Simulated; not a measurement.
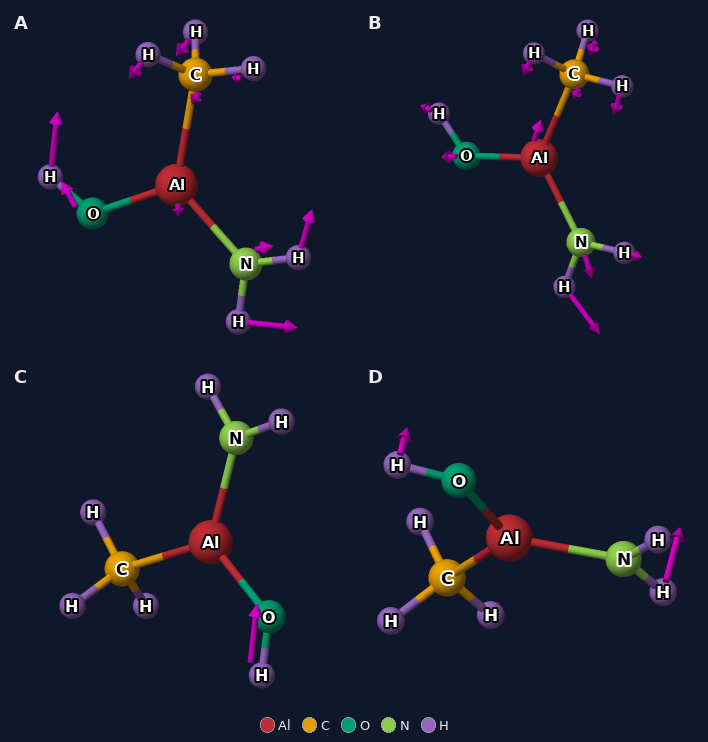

4 normal modes of one molecule or complex, as arrows. Harmonic vibrations computed with RKS PBE0-D4/def2-TZVP at a stationary point of the same level.

Match the panels to the wavenumbers 212 cm⁻¹, 369 cm⁻¹, 817 cm⁻¹, 3978 cm⁻¹.

Answer. A: 212 cm⁻¹, angle bending
B: 817 cm⁻¹
C: 3978 cm⁻¹, O–H stretching
D: 369 cm⁻¹, a torsion or out-of-plane motion in which bond lengths and bond angles hardly change

Time and hardware: the PBE0-D4/def2-TZVP vibrational analysis behind this (10 atoms in its input) took 31 s of wall time on 4 threads of AMD EPYC 9R45. The host was shared with other jobs. The program was a development build.
